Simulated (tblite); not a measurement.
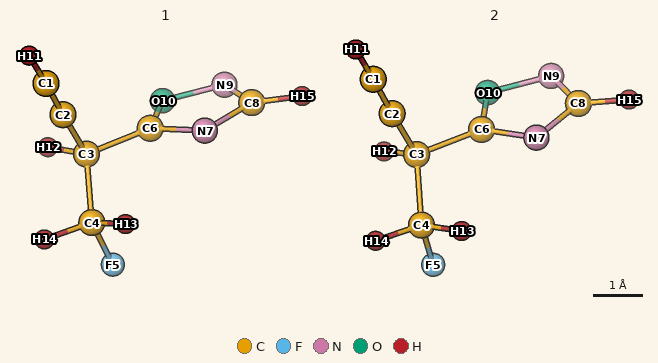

Two geometries of C6H5FN2O, drawn at one scale. One is the start of a relaxation, the other its converged end. The picture is a ball-and-stick view, seen at a tilt.

The calculation used GFN2-xTB geometry optimisation, gas phase in tblite. 

Q: Which of the two is the end point?

A: Structure 2 is the relaxed one. The largest move after the best rigid fit is that of O10, 0.26 Å. Largest moves by element: O 0.26 Å, H 0.25 Å, N 0.23 Å, F 0.18 Å, C 0.13 Å. Some distances before and after: C8–N9 1.356 → 1.298 Å, C6–N7 1.352 → 1.300 Å, C4–H13 1.145 → 1.094 Å, C3–C4 1.490 → 1.533 Å. Bond angles that change, for instance: H13–C4–H14 102.8° → 111.0°, C3–C6–O10 126.6° → 120.2°, C2–C3–H12 103.3° → 109.6°. After 76 geometry steps the energy has fallen by 44.1 kJ/mol.
